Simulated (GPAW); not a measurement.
## NiI2 monolayer: a ladder in the plane-wave cutoff

Aim: see how far moments and order energies of NiI2 monolayer move with the plane-wave cutoff, and what each rung costs.

Program: GPAW 26.7.0. Level of theory: revPBE with U = 7.5 eV on Ni d; plane waves with GPAW's PAW setups, scalar-relativistic. Results are calculated unless marked as measured.

### 1. The structure

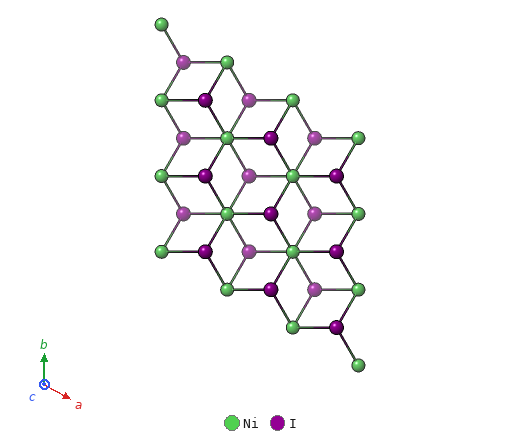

The starting structure, seen from above (nickel green, iodine purple). 3×3×1 cells are drawn. Some periodic images of atoms are drawn too.

The cell holds 3 atoms: 1 Ni and 2 I. Its edges and angles: a = 3.892 Å, b = 3.892 Å, c = 18.272 Å, α = 90.0°, β = 90.0°, γ = 120.0°. It derives from NiI2. one layer cut from the bulk crystal, unrelaxed, 15 A of vacuum. Vacuum lies along c.

Structure file:

```cif
data_structure
_symmetry_space_group_name_H-M 'P 1'
_symmetry_Int_Tables_number 1
_cell_length_a 3.8920
_cell_length_b 3.8920
_cell_length_c 18.2723
_cell_angle_alpha 90.000
_cell_angle_beta 90.000
_cell_angle_gamma 120.000
_cell_volume 239.70
loop_
_atom_site_label
_atom_site_type_symbol
_atom_site_fract_x
_atom_site_fract_y
_atom_site_fract_z
_atom_site_occupancy
Ni1 Ni 0.00000 0.00000 0.50000 1
I2 I 0.66667 0.33333 0.58954 1
I3 I 0.33333 0.66667 0.41046 1
```

### 2. Rung 1 (250 eV), start ferro +

The ladder starts at a low cutoff and climbs, to see from where on the results stand still.

order1.py reads:

```python
import json
import numpy as np
from ase import Atoms
from ase.parallel import paropen, parprint
from gpaw import GPAW

atoms = Atoms(['Ni', 'I', 'I'],
    cell=[[3.892, 0.0, 0.0],
         [-1.946, 3.370571, 0.0],
         [0.0, 0.0, 18.272333]],
    scaled_positions=[[0.0, 0.0, 0.5],
         [0.666667, 0.333333, 0.589543],
         [0.333333, 0.666667, 0.410457]],
    pbc=True,
    magmoms=[2.0, 0.0, 0.0])
atoms.calc = GPAW(mode={'name': 'pw', 'ecut': 250},
    xc='revPBE',
    kpts={'size': (6, 6, 1), 'gamma': True},
    occupations={'name': 'fermi-dirac', 'width': 0.05},
    convergence={'density': 1e-05, 'energy': 1e-05},
    maxiter=200,
    setups={'Ni': ':d,7.5'},
    symmetry={'tolerance': 1e-4},
    txt='order1.txt')
e = atoms.get_potential_energy(force_consistent=True)
res = {'free_energy': e, 'energy_sigma0': atoms.get_potential_energy(), 'fermi_energy': atoms.calc.get_fermi_level()}
res['moments'] = atoms.get_magnetic_moments().tolist()
res['total'] = atoms.get_magnetic_moment()
parprint('site moments (muB):', np.round(res['moments'], 3))
parprint(f"total moment: {res['total']:.3f} muB")
parprint(f'free energy: {e:.6f} eV')
atoms.calc.write('order1.gpw')
with paropen('results.json', 'w') as f:
    json.dump(res, f)
```

Launch:

```sh
> OMP_NUM_THREADS=1 mpirun -n 2 gpaw python order1.py > order1.log
```

Numbers of over 12 decimals in the logs are rounded to 6 here.

Output:

```text
site moments (muB): [1.748 0.069 0.069]
total moment: 2.000 muB
free energy: -7.832578 eV

--- order1.txt ---
Input parameters:
  mode=PW(ecut=250),
  convergence={'density': 1e-05, 'energy': 1e-05},
  kpts=MonkhorstPack(size=(6, 6, 1), gamma=True),
  maxiter=200,
  occupations=Occupations(name='fermi-dirac', width=0.05),
  setups={'Ni': ':d,7.5'},
  symmetry=Symmetry(tolerance=0.0001),
  xc=XC(name='revPBE')

Diagonalizing LCAO Hamiltonian
Converting LCAO to pw mode

             I

       Ni
         I

Atoms  # Å, Bohr magnetons
|   | symbol |         x |        y |         z |    initial magnetic moments |
|---|--------|-----------|----------|-----------|-----------------------------|
| 0 |     Ni |  0.000000 | 0.000000 |  9.136166 | ( 0.0000,  0.0000,  2.0000) |
| 1 |      I |  1.946002 | 1.123523 | 10.772326 | ( 0.0000,  0.0000,  0.0000) |
| 2 |      I | -0.000002 | 2.247048 |  7.500007 | ( 0.0000,  0.0000,  0.0000) |

Unit cell  # Å
| periodic |         x |        y |         z |   lengths |     angles |
|----------|-----------|----------|-----------|-----------|------------|
|      yes |  3.892000 | 0.000000 |  0.000000 |  3.892000 |  90.000000 |
|      yes | -1.946000 | 3.370571 |  0.000000 |  3.892000 |  90.000000 |
|      yes |  0.000000 | 0.000000 | 18.272333 | 18.272333 | 119.999999 |

Number of symmetries: 12

BZ-sampling:
  Number of BZ points: 36
  Number of IBZ points: 7

  Monkhorst-Pack size: [6, 6, 1]
  Monkhorst-Pack shift: [0.083333, 0.083333, 0.0]

Plane wave coefficients: 2163
Cutoff: 250.0 eV

Spin-components: 2 (collinear spins)
Bands:           20
Projectors:      16
Spin-degeneracy: 1
Datatype:        complex128

Parallelization:
  kpt:    2
  domain: 1
  band:   1

Density:
  Valence electrons: 30.0
  Components: 2
  Grid points: [15 15 70]
  Charge: 0.0  # |e|

Potential:
  Grid points: [15 15 70]

[... setups left out ...]
Reference energy: -428467.052146  # eV

eigensolver:
  PPCG
  Converge bands: occupied
  niter=2

density mixing:
  MSR1-Mixer
  Pratt-step length: 0.05
  Maximum mixing coefficient: 0.75
  Old densities: 10
  SVD Regularization: 0.005
  Good broyden scale: 1.0
  Trust region scale: 1.0
  Backstep threshold: 4.0
  History deletion threshold: 6.0
  Fourier metric: weight=20.0, sigma=0.015

occupation numbers:
  Fermi-Dirac:
    width: 0.0500  # eV

poisson solver:
  ecut: 2000.0  # eV

xc functional:
  name: revPBE with 2 nearest neighbor stencil

convergence criteria:
- Maximum integral of absolute [dens]ity change: 1e-05 electrons / valence electron
- Maximum [total energy] change in last 3 cyles: 1e-05 eV / valence electron
- Maximum integral of absolute [eigenst]ate change: 4e-08 eV^2 / valence electron
maximum number of iterations: 200

SCF iterations
|iter     |      energy | eigst |  dens |  magmom |
|---------|-------------|-------|-------|---------|
|iter:   1|       0s |   -7.097406 | -0.51 |       |  +2.0008|
|iter:   2|       1s |   -5.456163 | -1.55 | -0.78 |  +1.9484|
|iter:   3|       1s |   -5.471522 | -1.52 | -0.92 |  +1.9232|
|iter:   4|       2s |   -5.986001 | -1.91 | -1.35 |  +1.9286|
|iter:   5|       2s |   -7.367886 | -1.34 | -1.43 |  +1.9830|
|iter:   6|       3s |   -7.761254 | -1.86 | -1.84 |  +1.9773|
|iter:   7|       3s |   -7.826255 | -2.49 | -1.78 |  +1.9448|
|iter:   8|       4s |   -7.830517 | -3.10 | -1.99 |  +1.9453|
|iter:   9|       4s |   -7.832088 | -2.90 | -2.22 |  +1.9694|
|iter:  10|       5s |   -7.832271 | -3.64 | -2.71 |  +1.9932|
|iter:  11|       5s |   -7.832461 | -4.20 | -2.73 |  +2.0019|
|iter:  12|       6s |   -7.832511c| -4.47 | -2.90 |  +2.0034|
|iter:  13|       6s |   -7.832520c| -5.04 | -3.50 |  +2.0009|
|iter:  14|       7s |   -7.832549c| -5.44 | -3.80 |  +2.0004|
|iter:  15|       7s |   -7.832576c| -5.31 | -3.98 |  +1.9995|
|iter:  16|       7s |   -7.832577c| -6.04 | -4.25 |  +1.9998|
|iter:  17|       8s |   -7.832578c| -6.41 | -4.69 |  +2.0000|
|iter:  18|       8s |   -7.832578c| -6.74 | -5.20c|  +2.0000|
|iter:  19|       9s |   -7.832578c| -6.98 | -5.81c|  +2.0000|
|iter:  20|       9s |   -7.832578c| -7.26 | -6.34c|  +2.0000|
|iter:  21|      10s |   -7.832578c| -7.47c| -6.77c|  +2.0000|

Converged in 21 steps
Energy contributions relative to reference atoms: (reference = -428467.052146)

Energy contributions:
  Kinetic:          48.166924
  Coulomb:         -41.340537
  Zero:             -0.063669
  External:          0.000000
  Xc:              -14.595296
  Entropy:          -0.000000
  Spinorbit:         0.000000
  ----------------------------
  Free energy:      -7.832578
  Extrapolated:     -7.832578

dipole moment: (-3.917628, -6.785532, 0.000163)  # |e|*Ang

Total magnetic moment: (0.000000, 0.000000, 2.000000)

Local magnetic moments
|        x |        y |        z |
|----------|----------|----------|
| 0.000000 | 0.000000 | 1.748160 |  # Ni   0
| 0.000000 | 0.000000 | 0.068778 |  # I    1
| 0.000000 | 0.000000 | 0.068778 |  # I    2

Fermi level: -0.911
Eigenvalues  # (at kpt = [0.000, 0.000, 0.000])
| band index |      eig [eV] | occ [0-1] |      eig [eV] | occ [0-1] |
|------------|---------------|-----------|---------------|-----------|
|          0 |       -67.340 |     1.000 |       -65.152 |     1.000 |
|        ... |               |           |               |           |
|          7 |        -8.568 |     1.000 |        -7.339 |     1.000 |
|          8 |        -8.397 |     1.000 |        -5.722 |     1.000 |
|          9 |        -8.396 |     1.000 |        -3.334 |     1.000 |
|         10 |        -5.958 |     1.000 |        -2.846 |     1.000 |
|         11 |        -3.417 |     1.000 |        -2.843 |     1.000 |
|         12 |        -2.162 |     1.000 |        -2.065 |     1.000 |
|         13 |        -2.162 |     1.000 |        -2.065 |     1.000 |
|         14 |        -1.986 |     1.000 |         1.061 |     0.000 |
|         15 |        -1.986 |     1.000 |         1.066 |     0.000 |
|         16 |         1.952 |     0.000 |         2.107 |     0.000 |
|         17 |         3.084 |     0.000 |         3.145 |     0.000 |
|         18 |         3.249 |     0.000 |         3.301 |     0.000 |
|         19 |         3.288 |     0.000 |         3.314 |     0.000 |

Gap: 2.731 eV
Transition (v -> c):
  (s=0, k=0, n=15, [0.00, 0.00, 0.00]) -> (s=1, k=2, n=14, [0.33, -0.17, 0.00])
Direct/indirect transitions are different
Direct gap: 2.809 eV
Transition at: (s=0->1, k=1, n=15, [0.17, 0.00, 0.00])
```

The job ended after 12 s (2 MPI ranks of Arm Neoverse V2, shared host; peak memory 0.38 GiB; 24 s of CPU time).

Spin moment in the augmentation sphere by atom:

| atom | spin moment in the augmentation sphere (μB) |
| --- | --- |
| Ni1 | 1.75 |
| I2 | 0.07 |
| I3 | 0.07 |

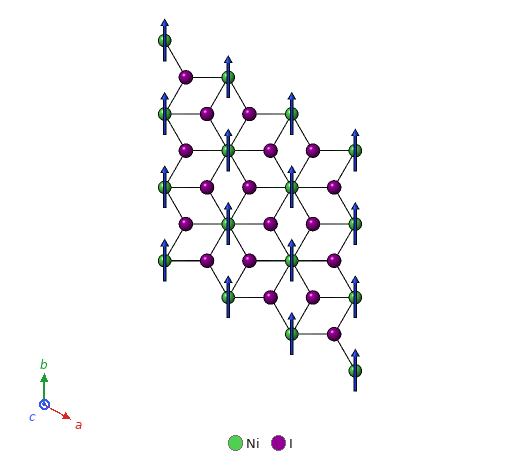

Spin moment in the augmentation sphere as arrows, the longest 1.75 μB. Up and down stand for the sign. Arrows give size and sign along the axis of quantisation, drawn up and down the page. 3×3×1 cells are drawn. Some periodic images of atoms are drawn too.

This step gave:

```yaml
magnetization: 2 μB
final_state: ferromagnetic
```

After 21 cycles the largest moment stands at 1.75 μB.

### 3. Rung 1 (250 eV), start antiferro q=(0,1/2,0) +-

The second start gives the energy difference between the two end states, the quantity that is followed up the ladder. Its q is in fractions of the reciprocal vectors of the first run's cell.

order2.py reads:

```python
import json
import numpy as np
from ase import Atoms
from ase.parallel import paropen, parprint
from gpaw import GPAW

atoms = Atoms(['Ni', 'Ni', 'I', 'I', 'I', 'I'],
    cell=[[3.892, 0.0, 0.0],
         [-3.892, 6.741142, 0.0],
         [0.0, 0.0, 18.272333]],
    scaled_positions=[[0.0, 0.0, 0.5],
         [0.0, 0.5, 0.5],
         [0.666667, 0.1666665, 0.589543],
         [0.666667, 0.6666665, 0.589543],
         [0.333333, 0.3333335, 0.410457],
         [0.333333, 0.8333335, 0.410457]],
    pbc=True,
    magmoms=[2.0, -2.0, 0.0, 0.0, 0.0, 0.0])
atoms.calc = GPAW(mode={'name': 'pw', 'ecut': 250},
    xc='revPBE',
    kpts={'size': (6, 3, 1), 'gamma': True},
    occupations={'name': 'fermi-dirac', 'width': 0.05},
    convergence={'density': 1e-05, 'energy': 1e-05},
    maxiter=200,
    setups={'Ni': ':d,7.5'},
    symmetry={'tolerance': 1e-4},
    txt='order2.txt')
e = atoms.get_potential_energy(force_consistent=True)
res = {'free_energy': e, 'energy_sigma0': atoms.get_potential_energy(), 'fermi_energy': atoms.calc.get_fermi_level()}
res['moments'] = atoms.get_magnetic_moments().tolist()
res['total'] = atoms.get_magnetic_moment()
parprint('site moments (muB):', np.round(res['moments'], 3))
parprint(f"total moment: {res['total']:.3f} muB")
parprint(f'free energy: {e:.6f} eV')
atoms.calc.write('order2.gpw')
with paropen('results.json', 'w') as f:
    json.dump(res, f)
```

Launch:

```sh
> OMP_NUM_THREADS=1 mpirun -n 2 gpaw python order2.py > order2.log
```

Output:

```text
site moments (muB): [ 1.752 -1.752  0.023 -0.023 -0.023  0.023]
total moment: -0.000 muB
free energy: -15.656933 eV

--- order2.txt ---
Input parameters:
  mode=PW(ecut=250),
  convergence={'density': 1e-05, 'energy': 1e-05},
  kpts=MonkhorstPack(size=(6, 3, 1), gamma=True),
  maxiter=200,
  occupations=Occupations(name='fermi-dirac', width=0.05),
  setups={'Ni': ':d,7.5'},
  symmetry=Symmetry(tolerance=0.0001),
  xc=XC(name='revPBE')

Diagonalizing LCAO Hamiltonian
Converting LCAO to pw mode

               I

         Ni      I
           I
            Ni
             I

Atoms  # Å, Bohr magnetons
|   | symbol |         x |        y |         z |    initial magnetic moments |
|---|--------|-----------|----------|-----------|-----------------------------|
| 0 |     Ni |  0.000000 | 0.000000 |  9.136166 | ( 0.0000,  0.0000,  2.0000) |
| 1 |     Ni | -1.946000 | 3.370571 |  9.136166 | ( 0.0000,  0.0000, -2.0000) |
| 2 |      I |  1.946002 | 1.123523 | 10.772326 | ( 0.0000,  0.0000,  0.0000) |
| 3 |      I |  0.000002 | 4.494094 | 10.772326 | ( 0.0000,  0.0000,  0.0000) |
| 4 |      I | -0.000002 | 2.247048 |  7.500007 | ( 0.0000,  0.0000,  0.0000) |
| 5 |      I | -1.946002 | 5.617619 |  7.500007 | ( 0.0000,  0.0000,  0.0000) |

Number of symmetries: 2

BZ-sampling:
  Number of BZ points: 18
  Number of IBZ points: 10

  Monkhorst-Pack size: [6, 3, 1]
  Monkhorst-Pack shift: [0.083333, 0.0, 0.0]

Plane wave coefficients: 4324
Cutoff: 250.0 eV

Spin-components: 2 (collinear spins)
Bands:           40
Projectors:      32
Spin-degeneracy: 1
Datatype:        complex128

Parallelization:
  kpt:    2
  domain: 1
[...]
Zero:             -0.127422
  External:          0.000000
  Xc:              -29.205920
  Entropy:          -0.000000
  Spinorbit:         0.000000
  ----------------------------
  Free energy:     -15.656933
  Extrapolated:    -15.656933

dipole moment: (-7.836700, -13.573443, 0.000327)  # |e|*Ang

Total magnetic moment: (0.000000, 0.000000, -0.000000)

Local magnetic moments
|        x |        y |         z |
|----------|----------|-----------|
| 0.000000 | 0.000000 |  1.752405 |  # Ni   0
| 0.000000 | 0.000000 | -1.752405 |  # Ni   1
| 0.000000 | 0.000000 |  0.023435 |  # I    2
| 0.000000 | 0.000000 | -0.023435 |  # I    3
| 0.000000 | 0.000000 | -0.023435 |  # I    4
| 0.000000 | 0.000000 |  0.023435 |  # I    5

Fermi level: -0.950
Eigenvalues  # (at kpt = [0.000, 0.000, 0.000])
| band index |      eig [eV] | occ [0-1] |      eig [eV] | occ [0-1] |
|------------|---------------|-----------|---------------|-----------|
|          0 |       -67.356 |     1.000 |       -67.356 |     1.000 |
|        ... |               |           |               |           |
|         22 |        -3.594 |     1.000 |        -3.594 |     1.000 |
|         23 |        -3.375 |     1.000 |        -3.375 |     1.000 |
|         24 |        -3.345 |     1.000 |        -3.345 |     1.000 |
|         25 |        -3.043 |     1.000 |        -3.043 |     1.000 |
[...]
|         35 |         3.300 |     0.000 |         3.300 |     0.000 |
|         36 |         3.361 |     0.000 |         3.361 |     0.000 |
|         37 |         4.050 |     0.000 |         4.050 |     0.000 |
|        ... |               |           |               |           |
|         39 |         4.836 |     0.000 |         4.836 |     0.000 |

Gap: 2.811 eV
Transition (v -> c):
  (s=0, k=1, n=29, [0.00, 0.33, 0.00]) -> (s=1, k=8, n=30, [0.50, 0.00, 0.00])
Direct/indirect transitions are different
Direct gap: 2.936 eV
Transition at: (s=1, k=0, n=29, [0.00, 0.00, 0.00])

[key lines of the parts left out:]
Converged in 25 steps
```

Elapsed: 67 s, on 2 MPI ranks; peak memory 0.51 GiB.

Spin moment in the augmentation sphere by atom:

| atom | spin moment in the augmentation sphere (μB) |
| --- | --- |
| Ni1 | 1.75 |
| Ni2 | -1.75 |
| I3 | 0.02 |
| I4 | -0.02 |
| I5 | -0.02 |
| I6 | 0.02 |

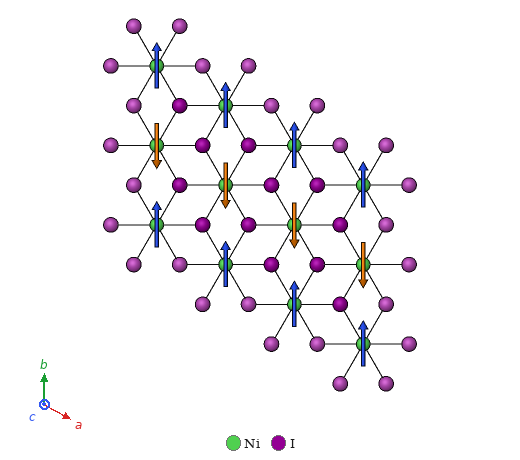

Spin moment in the augmentation sphere as arrows, the longest 1.75 μB. Up and down stand for the sign. Arrows give size and sign along the axis of quantisation, drawn up and down the page. The two directions have two colours. 3×1×1 cells are drawn. Some periodic images of atoms are drawn too.

This step gave:

| Item | Value |
| --- | --- |
| magnetization | 0 μB |
| final state | antiferromagnetic |

This start lies +4.1 meV a seeded atom from the first; its largest moment is 1.75 μB.

### 4. Rung 2 (325 eV), start ferro +

order1.py is the script of step 2 with these lines changed:

```diff
@@ -15,3 +15,3 @@
     magmoms=[2.0, 0.0, 0.0])
-atoms.calc = GPAW(mode={'name': 'pw', 'ecut': 250},
+atoms.calc = GPAW(mode={'name': 'pw', 'ecut': 325},
     xc='revPBE',
```

Launch:

```sh
> OMP_NUM_THREADS=1 mpirun -n 2 gpaw python order1.py > order1.log
```

Output:

```text
site moments (muB): [1.748 0.069 0.069]
total moment: 2.000 muB
free energy: -8.010215 eV

--- order1.txt ---
Input parameters:
  mode=PW(ecut=325),
  convergence={'density': 1e-05, 'energy': 1e-05},
  kpts=MonkhorstPack(size=(6, 6, 1), gamma=True),
  maxiter=200,
  occupations=Occupations(name='fermi-dirac', width=0.05),
  setups={'Ni': ':d,7.5'},
  symmetry=Symmetry(tolerance=0.0001),
  xc=XC(name='revPBE')

[...]
|         17 |         3.087 |     0.000 |         3.148 |     0.000 |
|         18 |         3.272 |     0.000 |         3.322 |     0.000 |
|         19 |         3.296 |     0.000 |         3.326 |     0.000 |

Gap: 2.713 eV
Transition (v -> c):
  (s=0, k=0, n=15, [0.00, 0.00, 0.00]) -> (s=1, k=2, n=14, [0.33, -0.17, 0.00])
Direct/indirect transitions are different
Direct gap: 2.788 eV
Transition at: (s=0->1, k=1, n=15, [0.17, 0.00, 0.00])

[key lines of the parts left out:]
Free energy:      -8.010215
Converged in 22 steps
dipole moment: (-3.919007, -6.787919, 0.000163)  # |e|*Ang
Fermi level: -0.873
```

It took 20 s on 2 MPI ranks; peak memory 0.44 GiB.

This step gave:

| Property | Result |
| --- | --- |
| magnetization | 2 μB |
| final state | ferromagnetic |
| largest moment | 1.748 μB |

The largest moment is that of rung 1, at 1.7 times its CPU time.

### 5. Rung 2 (325 eV), start antiferro q=(0,1/2,0) +-

order2.py is the script of step 3 with these lines changed:

```diff
@@ -18,3 +18,3 @@
     magmoms=[2.0, -2.0, 0.0, 0.0, 0.0, 0.0])
-atoms.calc = GPAW(mode={'name': 'pw', 'ecut': 250},
+atoms.calc = GPAW(mode={'name': 'pw', 'ecut': 325},
     xc='revPBE',
```

Launch:

```sh
> OMP_NUM_THREADS=1 mpirun -n 2 gpaw python order2.py > order2.log
```

Output:

```text
site moments (muB): [ 1.753 -1.753  0.024 -0.024 -0.024  0.024]
total moment: 0.000 muB
free energy: -16.012087 eV

--- order2.txt ---
Input parameters:
  mode=PW(ecut=325),
  convergence={'density': 1e-05, 'energy': 1e-05},
  kpts=MonkhorstPack(size=(6, 3, 1), gamma=True),
  maxiter=200,
  occupations=Occupations(name='fermi-dirac', width=0.05),
  setups={'Ni': ':d,7.5'},
  symmetry=Symmetry(tolerance=0.0001),
[...]
|         36 |         3.363 |     0.000 |         3.363 |     0.000 |
|         37 |         3.414 |     0.000 |         4.054 |     0.000 |
|        ... |               |           |               |           |
|         39 |         4.837 |     0.000 |         4.843 |     0.000 |

Gap: 2.815 eV
Transition (v -> c):
  (s=1, k=1, n=29, [0.00, 0.33, 0.00]) -> (s=1, k=8, n=30, [0.50, 0.00, 0.00])
Direct/indirect transitions are different
Direct gap: 2.931 eV
Transition at: (s=1, k=2, n=29, [0.17, -0.33, 0.00])

[key lines of the parts left out:]
Free energy:     -16.012087
Converged in 26 steps
dipole moment: (-7.839473, -13.578240, 0.000327)  # |e|*Ang
Fermi level: -0.916
```

Elapsed: 1.9 min, on 2 MPI ranks; peak memory 0.68 GiB.

This step gave:

| Quantity | Value |
| --- | --- |
| magnetization | 0 μB |
| final state | antiferromagnetic |
| largest moment | 1.753 μB |

This start lies +4.2 meV a seeded atom from the first, a change of +0.1 meV since rung 1; its largest moment is 1.75 μB.

### 6. Rung 3 (400 eV), start ferro +

order1.py is the script of step 4 with these lines changed:

```diff
@@ -15,3 +15,3 @@
     magmoms=[2.0, 0.0, 0.0])
-atoms.calc = GPAW(mode={'name': 'pw', 'ecut': 325},
+atoms.calc = GPAW(mode={'name': 'pw', 'ecut': 400},
     xc='revPBE',
```

Launch:

```sh
> OMP_NUM_THREADS=1 mpirun -n 2 gpaw python order1.py > order1.log
```

Output:

```text
site moments (muB): [1.749 0.07  0.07 ]
total moment: 2.000 muB
free energy: -8.133347 eV

--- order1.txt ---
Input parameters:
  mode=PW(ecut=400),
  convergence={'density': 1e-05, 'energy': 1e-05},
  kpts=MonkhorstPack(size=(6, 6, 1), gamma=True),
  maxiter=200,
  occupations=Occupations(name='fermi-dirac', width=0.05),
  setups={'Ni': ':d,7.5'},
  symmetry=Symmetry(tolerance=0.0001),
  xc=XC(name='revPBE')

[...]
|         17 |         3.091 |     0.000 |         3.153 |     0.000 |
|         18 |         3.322 |     0.000 |         3.351 |     0.000 |
|         19 |         3.359 |     0.000 |         3.421 |     0.000 |

Gap: 2.698 eV
Transition (v -> c):
  (s=0, k=0, n=15, [0.00, 0.00, 0.00]) -> (s=1, k=2, n=14, [0.33, -0.17, 0.00])
Direct/indirect transitions are different
Direct gap: 2.772 eV
Transition at: (s=0->1, k=1, n=15, [0.17, 0.00, 0.00])

[key lines of the parts left out:]
Free energy:      -8.133347
Converged in 23 steps
dipole moment: (-3.919032, -6.787963, 0.000163)  # |e|*Ang
Fermi level: -0.884
```

Wall time 25 s (2 MPI ranks); peak memory 0.48 GiB.

Numbers from this step:

- magnetization: 2 μB
- final state: ferromagnetic
- largest moment: 1.749 μB

The largest moment is that of rung 2, at 1.2 times its CPU time.

(Part 1 of 2 ends here.)

[Logs and program files are shortened in this print: banners, set-up blocks, solver, clock and traceback lines can be left out without a mark of their own.]

[Logs are printed without paths, hosts, clocks, repeated set-up lines and the standing remarks that a program may print on its own settings, such as how far it seeks lower states.]

[Hosts, paths, dates, database ids (printed as entryN), source tags and the programs' standing remarks are cut or masked in the printed files.]

[Where a cell is said to come from a database of computed structures, the database is the Materials Project.]
